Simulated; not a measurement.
Single-point calculation of ZrI4

The run: single-point calculation of ZrI4. Method and program: RPA (PBE)/LANL2DZ, RKS, core potentials LANL2DZ.

A bond length was changed on purpose from its optimised value.

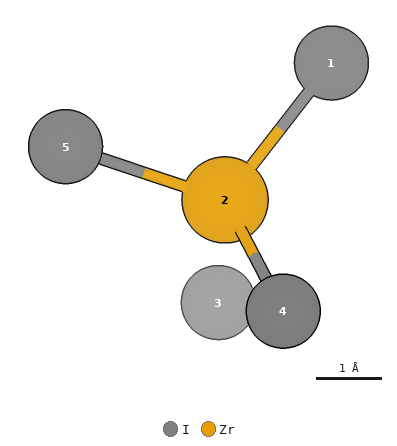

The input geometry (ball-and-stick view, seen at an oblique angle; atoms are numbered from 1 in the order of the input). Sticks mark near contacts. Bond lengths as drawn: I–Zr 2.67 Å.

## Summary

```json
{"quantity": "outcome", "value": "converged"}
{"quantity": "total energy", "value": "−91.274375 hartree"}
{"quantity": "SCF energy", "value": "−92.359171 hartree"}
{"quantity": "correlation energy", "value": "−0.440327 hartree"}
{"quantity": "basis functions", "value": "54"}
{"quantity": "SCF solution under orbital rotations", "value": "stable"}
{"quantity": "hardware", "value": "1 thread of Arm Neoverse N1, 24 GiB of memory available, shared host"}
{"quantity": "wall time", "value": "17 s"}
{"quantity": "peak memory", "value": "0.16 GiB"}
```

## Input
```yaml
basis:
  gaussian: {orbitals: LANL2DZ.json}
crystal:
  periodic: [false, false, false]
  atoms:
    - {symbol: I, position_ang: [-2.190377, -0.197145, 2.077153]}
    - {symbol: Zr, position_ang: [-0.684877, 0.383255, -0.055247]}
    - {symbol: I, position_ang: [2.326400, -1.341300, 0.148200]}
    - {symbol: I, position_ang: [-1.977077, -0.339345, -2.282047]}
    - {symbol: I, position_ang: [-0.203677, 3.012855, -0.117447]}
magnetization: {spin_polarized: false}
hamiltonian: {xc: {name: PBE}}
correlation: {method: rpa}
```

Launch command:
```bash
dft run in.yaml --threads 1 --pin off --max-ram 2610MiB --events-out events.jsonl --progress --plain --runs-dir runs
```

## Log
```
Functional definition: PBE
  name "PBE"
  parameter kappa = 0.804
  parameter beta = 0.06672455060314922
  exchange = pbe_x(kappa = kappa, mu = beta*pi^2/3)
  correlation = pbe_c(beta = beta)
781 factors; integrals over basis functions are off by at most 1.9e-4 eV
mean field evaluation 1: about -2512.3896 eV, gradient 1.2e1 eV
mean field evaluation 2: about -2512.3750 eV, gradient 1.2e1 eV
mean field evaluation 4: about -2510.6550 eV, gradient 2.3e1 eV
mean field evaluation 8: about -2513.2208 eV, gradient 1.3e-1 eV
mean field evaluation 16: about -2491.4213 eV, gradient 5.1e1 eV
mean field evaluation 32: about -2434.6024 eV, gradient 9.5e1 eV
mean field evaluation 64: about -2494.7076 eV, gradient 3.3e1 eV
mean field -2513.22102094 eV, -92.3591689972 hartree, gradient 1.2e-6 eV, S^2 0.000000; 2 other end points of the search recorded, 0 dependent functions left out
reference -2471.72037180 eV, -90.8340482712 hartree; 20, 20 occupied and 34, 34 virtual orbitals, 781 factors
Total energy: -2483.70227775 eV, -91.2743751933 hartree
```
